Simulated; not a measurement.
CCl₂NSi: geometry relaxation

- system: CCl₂NSi, multiplicity 2
- method: HF/6-31G*, UHF

The geometry comes from this level: PBE0-D4/def2-TZVP. Figures and captions count atoms from 1; the log counts them from 0 in places.

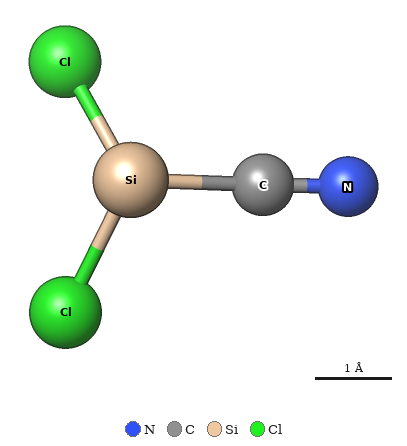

**Figure 1.** The starting structure (ball-and-stick view, seen at a tilt). Bond lengths as drawn: Cl–Si 2.03 Å, C–N 1.15 Å and C–Si 1.84 Å.

Input file
```yaml
crystal:
  periodic: [false, false, false]
  atoms:
    - {symbol: N, position_ang: [1.201600, -1.321300, 1.493500]}
    - {symbol: C, position_ang: [0.679800, -0.711000, 0.665600]}
    - {symbol: Si, position_ang: [-0.019800, 0.182100, -0.779800]}
    - {symbol: Cl, position_ang: [-1.952900, -0.397300, -0.997900]}
    - {symbol: Cl, position_ang: [0.141100, 2.173800, -0.422800]}
basis:
  gaussian:
    orbitals: "6-31G*"
magnetization:
  spin_polarized: true
  initial_magnetization: 1
hamiltonian:
  xc: hf
relax:
  f_tol: 0.002
output: {orbitals: {seedname: orbitals}}
```

Hardware: 1 thread of Arm Neoverse V2, 112 GiB of memory available, shared host.

Command:
```bash
dft run molecule.yaml --threads 1 --pin off --max-ram 3480MiB --events-out events.jsonl --progress --plain --runs-dir runs
```

Log
```
The last accepted step is kept in runs//last_step.txt (removed where the run ends without a failure and the disk answers)
Functional definition: HF
  name "HF"
  exchange = exact_x
  correlation = 0
874 factors; integrals over basis functions are off by at most 1.2e-4 eV
mean field evaluation 1: about -35378.1295 eV, gradient 2.3e1 eV
mean field evaluation 2: about -35378.2249 eV, gradient 2.3e1 eV
mean field evaluation 4: about -35381.7204 eV, gradient 3.2e0 eV
mean field evaluation 8: about -35381.8639 eV, gradient 2.0e-1 eV
mean field evaluation 16: about -35381.8694 eV, gradient 1.6e-3 eV
mean field evaluation 32: about -35381.8473 eV, gradient 2.9e-1 eV
mean field evaluation 64: about -35381.6927 eV, gradient 1.5e0 eV
mean field -35381.86937111 eV, -1300.2597166959 hartree, gradient 2.9e-5 eV, S^2 0.782628; 1 other end points of the search recorded, 0 dependent functions left out
the calculation of the forces begins
reference -35381.86937111 eV, -1300.2597166959 hartree; 31, 30 occupied and 56, 57 virtual orbitals, 874 factors
relax step   1: F+E_penalty+E_count = -35381.86937111 eV  Δ(F+E_penalty+E_count) = +0.000e0 eV  max|allowed force component| = 1.489e0 eV/Å  Δτ_max = 0.0000 Å  (148 SCF iters, accepted)
these checks for a lower state are left out or cut short: starts, cluster_reference, orbital_swaps, neighbouring_geometries, increment
874 factors; integrals over basis functions are off by at most 1.1e-4 eV
mean field -35381.88599508 eV, -1300.2603276156 hartree, gradient 9.9e-6 eV, S^2 0.765407; 0 other end points of the search recorded, 0 dependent functions left out
the calculation of the forces begins
reference -35381.88599508 eV, -1300.2603276156 hartree; 31, 30 occupied and 56, 57 virtual orbitals, 874 factors
relax step   2: F+E_penalty+E_count = -35381.88599508 eV  Δ(F+E_penalty+E_count) = -1.662e-2 eV  max|allowed force component| = 1.798e-1 eV/Å  Δτ_max = 0.0150 Å  (74 SCF iters, accepted)
these checks for a lower state are left out or cut short: starts, cluster_reference, orbital_swaps, neighbouring_geometries, increment
874 factors; integrals over basis functions are off by at most 1.1e-4 eV
mean field -35381.88680733 eV, -1300.2603574651 hartree, gradient 2.2e-5 eV, S^2 0.765405; 0 other end points of the search recorded, 0 dependent functions left out
the calculation of the forces begins
reference -35381.88680733 eV, -1300.2603574651 hartree; 31, 30 occupied and 56, 57 virtual orbitals, 874 factors
relax step   3: F+E_penalty+E_count = -35381.88680733 eV  Δ(F+E_penalty+E_count) = -8.122e-4 eV  max|allowed force component| = 4.653e-2 eV/Å  Δτ_max = 0.0087 Å  (54 SCF iters, accepted)
these checks for a lower state are left out or cut short: starts, cluster_reference, orbital_swaps, neighbouring_geometries, increment
874 factors; integrals over basis functions are off by at most 1.1e-4 eV
mean field evaluation 96: about -35381.8870 eV, gradient 9.8e-5 eV
mean field -35381.88697703 eV, -1300.2603637015 hartree, gradient 2.0e-5 eV, S^2 0.765210; 0 other end points of the search recorded, 0 dependent functions left out
the calculation of the forces begins
reference -35381.88697703 eV, -1300.2603637015 hartree; 31, 30 occupied and 56, 57 virtual orbitals, 874 factors
relax step   4: F+E_penalty+E_count = -35381.88697703 eV  Δ(F+E_penalty+E_count) = -1.697e-4 eV  max|allowed force component| = 3.387e-2 eV/Å  Δτ_max = 0.0023 Å  (58 SCF iters, accepted)
these checks for a lower state are left out or cut short: starts, cluster_reference, orbital_swaps, neighbouring_geometries, increment
874 factors; integrals over basis functions are off by at most 1.1e-4 eV
mean field -35381.88711644 eV, -1300.2603688247 hartree, gradient 1.6e-5 eV, S^2 0.764858; 0 other end points of the search recorded, 0 dependent functions left out
the calculation of the forces begins
reference -35381.88711644 eV, -1300.2603688247 hartree; 31, 30 occupied and 56, 57 virtual orbitals, 874 factors
relax step   5: F+E_penalty+E_count = -35381.88711644 eV  Δ(F+E_penalty+E_count) = -1.394e-4 eV  max|allowed force component| = 1.755e-2 eV/Å  Δτ_max = 0.0039 Å  (60 SCF iters, accepted)
these checks for a lower state are left out or cut short: starts, cluster_reference, orbital_swaps, neighbouring_geometries, increment
874 factors; integrals over basis functions are off by at most 1.1e-4 eV
mean field -35381.88718179 eV, -1300.2603712264 hartree, gradient 2.7e-5 eV, S^2 0.764290; 0 other end points of the search recorded, 0 dependent functions left out
the calculation of the forces begins
reference -35381.88718179 eV, -1300.2603712264 hartree; 31, 30 occupied and 56, 57 virtual orbitals, 874 factors
relax step   6: F+E_penalty+E_count = -35381.88718179 eV  Δ(F+E_penalty+E_count) = -6.535e-5 eV  max|allowed force component| = 7.003e-3 eV/Å  Δτ_max = 0.0035 Å  (58 SCF iters, accepted)
these checks for a lower state are left out or cut short: starts, cluster_reference, orbital_swaps, neighbouring_geometries, increment
874 factors; integrals over basis functions are off by at most 1.1e-4 eV
mean field -35381.88718721 eV, -1300.2603714255 hartree, gradient 1.6e-5 eV, S^2 0.764228; 0 other end points of the search recorded, 0 dependent functions left out
the calculation of the forces begins
reference -35381.88718721 eV, -1300.2603714255 hartree; 31, 30 occupied and 56, 57 virtual orbitals, 874 factors
relax step   7: F+E_penalty+E_count = -35381.88718721 eV  Δ(F+E_penalty+E_count) = -5.419e-6 eV  max|allowed force component| = 1.878e-3 eV/Å  Δτ_max = 0.0012 Å  (54 SCF iters, accepted)
874 factors; integrals over basis functions are off by at most 1.1e-4 eV
mean field evaluation 128: about -35381.8856 eV, gradient 1.0e-1 eV
mean field evaluation 160: about -35381.4370 eV, gradient 2.7e0 eV
```

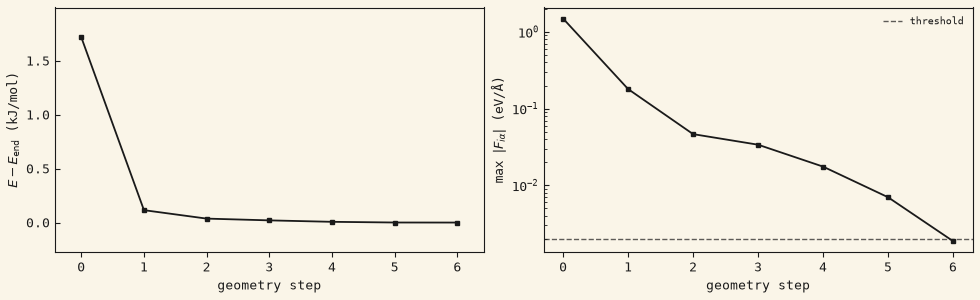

**Figure 2.** Progress of the relaxation, step by step (the first geometry is step 0 here and step 1 in the log).

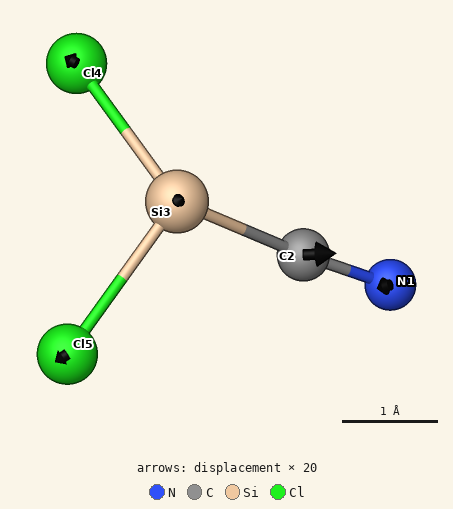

**Figure 3.** The starting structure with the displacements as black arrows, magnified 20 times (ball-and-stick view, seen at a tilt). The two geometries are laid on each other by the best rigid fit. Over 6 geometry steps the energy falls by 1.72 kJ/mol. Largest force component: 1.5 eV/Å at the start, 0.0019 eV/Å at the end. The atom that moves furthest after the best rigid fit is C2 (0.018 Å). By element the largest moves are C 0.018 Å, N 0.009 Å, Cl 0.008 Å, Si 0.005 Å. Among the contacts that change: N1–C2 1.153 → 1.139 Å, C2–Si3 1.837 → 1.849 Å, Si3–Cl4 2.030 → 2.039 Å. (Atoms are counted from 1 in the order of the input.)

```
mean field -35381.88718721 eV, -1300.2603714255 hartree, gradient 1.6e-5 eV, S^2 0.764228; 1 other end points of the search recorded, 0 dependent functions left out
the calculation of the forces begins
reference -35381.88718721 eV, -1300.2603714255 hartree; 31, 30 occupied and 56, 57 virtual orbitals, 874 factors
Total energy: -35381.88718721 eV, -1300.2603714255 hartree
Atom 0 at     1.194928    -1.316658     1.497452 Å, force    -0.000823     0.000977    -0.001503 eV/Å
Atom 1 at     0.693635    -0.722292     0.665482 Å, force     0.001095    -0.001295     0.001878 eV/Å
Atom 2 at    -0.016749     0.180444    -0.783609 Å, force     0.000018     0.000010    -0.000164 eV/Å
Atom 3 at    -1.960734    -0.396446    -0.998686 Å, force     0.000213     0.000571    -0.000001 eV/Å
Atom 4 at     0.138719     2.181252    -0.422040 Å, force    -0.000504    -0.000264    -0.000210 eV/Å
Dipole moment:    -0.033006     0.139023    -0.501355 e Å
```

Trajectory as extended XYZ (Å, eV, eV/Å), 7 frames, from step=1 to step=7
```
5
Properties=species:S:1:pos:R:3:forces:R:3 step=1 energy=-35381.86937
N     1.2016   -1.3213    1.4935   -0.8501   0.9883  -1.3211
C     0.6798   -0.7110    0.6656    0.9656  -1.1200   1.4890
Si   -0.0198    0.1821   -0.7798    0.0868  -0.0381  -0.1443
Cl   -1.9529   -0.3973   -0.9979   -0.2079  -0.0461  -0.0411
Cl    0.1411    2.1738   -0.4228    0.0056   0.2159   0.0175
5
Properties=species:S:1:pos:R:3:forces:R:3 step=2 energy=-35381.88599
N     1.2031   -1.3218    1.4905    0.0878  -0.1116   0.1798
C     0.6881   -0.7198    0.6744   -0.0575   0.0681  -0.0961
Si   -0.0180    0.1790   -0.7723   -0.0697   0.0841  -0.1217
Cl   -1.9630   -0.3963   -1.0057    0.0501   0.0170   0.0274
Cl    0.1396    2.1852   -0.4283   -0.0107  -0.0576   0.0107
5
Properties=species:S:1:pos:R:3:forces:R:3 step=3 energy=-35381.88681
N     1.2002   -1.3200    1.4928   -0.0096   0.0016   0.0282
C     0.6881   -0.7192    0.6720    0.0421  -0.0340  -0.0017
Si   -0.0152    0.1785   -0.7805   -0.0465   0.0421  -0.0185
Cl   -1.9602   -0.3939   -1.0009    0.0054  -0.0069  -0.0045
Cl    0.1369    2.1810   -0.4249    0.0087  -0.0028  -0.0035
5
Properties=species:S:1:pos:R:3:forces:R:3 step=4 energy=-35381.88698
N     1.2004   -1.3204    1.4939   -0.0256   0.0219  -0.0046
C     0.6892   -0.7201    0.6720    0.0339  -0.0269  -0.0035
Si   -0.0169    0.1799   -0.7807   -0.0102   0.0067   0.0072
Cl   -1.9608   -0.3950   -1.0015    0.0003  -0.0016   0.0002
Cl    0.1379    2.1819   -0.4251    0.0016  -0.0001   0.0006
5
Properties=species:S:1:pos:R:3:forces:R:3 step=5 energy=-35381.88712
N     1.1984   -1.3191    1.4956   -0.0150   0.0140  -0.0076
C     0.6916   -0.7214    0.6691    0.0176  -0.0171   0.0124
Si   -0.0174    0.1803   -0.7807   -0.0004   0.0036  -0.0144
Cl   -1.9610   -0.3955   -1.0010   -0.0018  -0.0012   0.0045
Cl    0.1382    2.1820   -0.4245   -0.0003   0.0008   0.0050
5
Properties=species:S:1:pos:R:3:forces:R:3 step=6 energy=-35381.88718
N     1.1959   -1.3174    1.4972    0.0006  -0.0016   0.0047
C     0.6934   -0.7223    0.6665   -0.0020   0.0033  -0.0070
Si   -0.0167    0.1803   -0.7830    0.0029  -0.0024  -0.0003
Cl   -1.9607   -0.3955   -0.9993   -0.0035  -0.0031   0.0005
Cl    0.1380    2.1812   -0.4228    0.0020   0.0037   0.0021
5
Properties=species:S:1:pos:R:3:forces:R:3 step=7 energy=-35381.88719
N     1.1949   -1.3167    1.4975   -0.0008   0.0010  -0.0015
C     0.6936   -0.7223    0.6655    0.0011  -0.0013   0.0019
Si   -0.0167    0.1804   -0.7836    0.0000   0.0000  -0.0002
Cl   -1.9607   -0.3964   -0.9987    0.0002   0.0006   0.0000
Cl    0.1387    2.1813   -0.4220   -0.0005  -0.0003  -0.0002
```

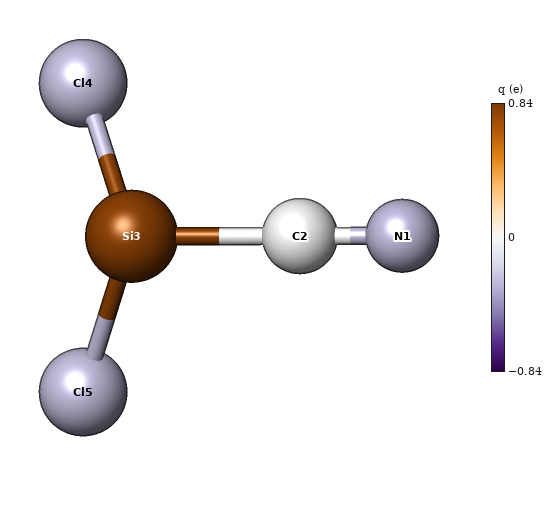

**Figure 4.** Mulliken charges, as the colour of each atom (ball-and-stick view, seen at a tilt; atoms are numbered from 1 in the order of the input). By element: N −0.28, C 0.00, Si +0.80 and Cl −0.26 e.

Key numbers

| quantity | value |
| --- | --- |
| outcome | converged |
| total energy | −1300.260371 hartree |
| basis functions | 87 |
| largest force | 0.003 eV/Å |
| ⟨S²⟩ | 0.764 |
| SCF solution under orbital rotations | stable |
| HOMO (either spin) | −10.76 eV |
| LUMO (either spin) | −0.23 eV |
| dipole moment | 2.50 D |
| wall time | 29 s |
| peak memory | 0.24 GiB |
